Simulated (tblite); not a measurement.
**Energy and gradient calculation, with input and output: CH4FGa**

- system: CH4FGa, multiplicity 3, SMILES [CH3][GaH][F]
- method: IPEA1-xTB, U-SCC (tblite 0.8.0)

The geometry is that of the parent species in another charge or spin state. The geometry comes from this level: PBE0-D4/def2-TZVP.

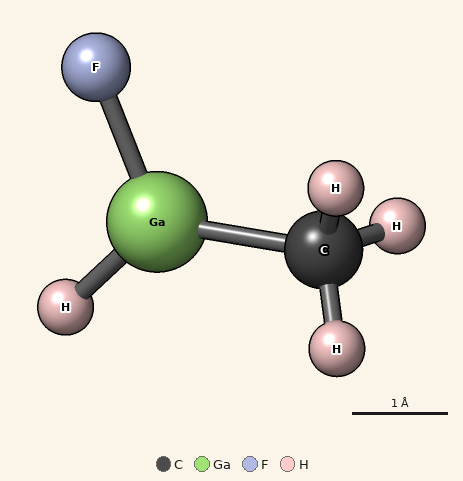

Figure 1. The structure (ball-and-stick view, seen at a tilt). Sticks mark near contacts. Bond lengths as drawn: C–Ga 1.95 Å, C–H 1.09 Å, F–Ga 1.77 Å and Ga–H 1.56 Å.

Input file (xtb_job.py)
```python
import json
import numpy as np
from tblite.interface import Calculator
from tblite.interface import symbols_to_numbers

geometry = """
C     -0.636400     0.652900    -0.190800
Ga     0.635100    -0.796500     0.098700
F      1.908900    -0.415700     1.262200
H     -1.465200     0.555000     0.515700
H     -0.154100     1.614900    -0.013500
H     -1.050800     0.631100    -1.199700
H      0.762400    -2.241700    -0.472600
"""
lines = [l.split() for l in geometry.strip().splitlines()]
symbols = [l[0] for l in lines]
numbers = np.array(symbols_to_numbers(symbols))
positions = np.array([l[1:4] for l in lines], float) / 0.529177210903

calculator = Calculator("IPEA1-xTB", numbers, positions, charge=0, uhf=2)
calculator.set("verbosity", 0)
calculator.set("accuracy", 0.1)
calculator.add("spin-polarization", 1.0)
res = calculator.singlepoint()

print(f"Energy: {res.get('energy') * 2625.4996:.8f} kJ/mol")
eps = np.atleast_2d(res.get("orbital-energies")) * 27.211386
occ = np.atleast_2d(res.get("orbital-occupations"))
filled = occ.sum(axis=0) if eps.shape[0] == 1 else occ[0]
homo = np.nonzero(filled > 0.5)[0].max()
print(f"HOMO {eps[0, homo]:.4f} eV")
if homo + 1 < eps.shape[1]:
    print(f"LUMO {eps[0, homo + 1]:.4f} eV, gap {eps[0, homo + 1] - eps[0, homo]:.4f} eV")
mu = res.get("dipole") * 2.541746
print(f"dipole: {np.linalg.norm(mu):.4f} D, components " + " ".join(f"{c:.4f}" for c in mu))
q = res.get("charges")
g = res.get("gradient")
print("atom     charge      dE/dx        dE/dy        dE/dz   (Eh/bohr)")
for i, s in enumerate(symbols):
    print(f"{s:<2}{i + 1:<3} {q[i]:9.4f} {g[i, 0]:12.7f} {g[i, 1]:12.7f} {g[i, 2]:12.7f}")
print(f"gradient norm {np.linalg.norm(g):.6f} Eh/bohr")
out = {k: np.asarray(res.get(k)).tolist() for k in ("energy", "gradient", "charges", "dipole", "orbital-energies", "orbital-occupations")}
out.update(symbols=symbols, positions=(positions * 0.529177210903).tolist())
json.dump(out, open("results.json", "w"))
```

Launch command:
```bash
python xtb_job.py
```

Output
```
Energy: -29700.97727502 kJ/mol
HOMO -6.7424 eV
LUMO -6.2989 eV, gap 0.4435 eV
dipole: 2.4707 D, components -1.9231 -0.7968 -1.3308
atom     charge      dE/dx        dE/dy        dE/dz   (Eh/bohr)
C 1     -0.0447    0.0465879   -0.0473168    0.0091048
Ga2      0.3708   -0.0391409    0.0221057   -0.0038162
F 3     -0.2860    0.0069894    0.0008782    0.0013420
H 4      0.0023   -0.0000485    0.0102746   -0.0069683
H 5      0.0111   -0.0136680    0.0034273   -0.0018186
H 6     -0.0156   -0.0041180    0.0066064    0.0038133
H 7     -0.0380    0.0033980    0.0040245   -0.0016570
gradient norm 0.083908 Eh/bohr
```

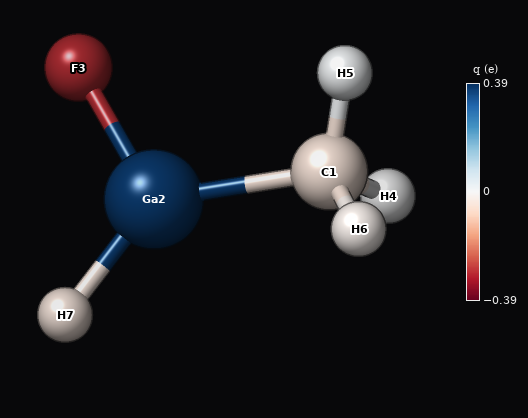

Figure 2. Mulliken charges, as the colour of each atom (ball-and-stick view, seen at a tilt; atoms are numbered from 1 in the order of the input). By element: C −0.04, Ga +0.37, F −0.29 and H −0.04 to +0.01 e.

Results in brief

```tsv
quantity	value
outcome	converged
total energy	−11.312505 hartree
basis functions	27
largest force	3.447 eV/Å
dipole moment	2.47 D
hardware	1 thread of Intel Xeon @ 2.70GHz, 189 GiB of memory available, shared host
peak memory	0.067 GiB
```

The tblite run behind this (7 atoms in its input) took 0.17 s (wall time) on one thread of Intel Xeon at 2.7 GHz. The machine was shared with other jobs, which can slow a run.
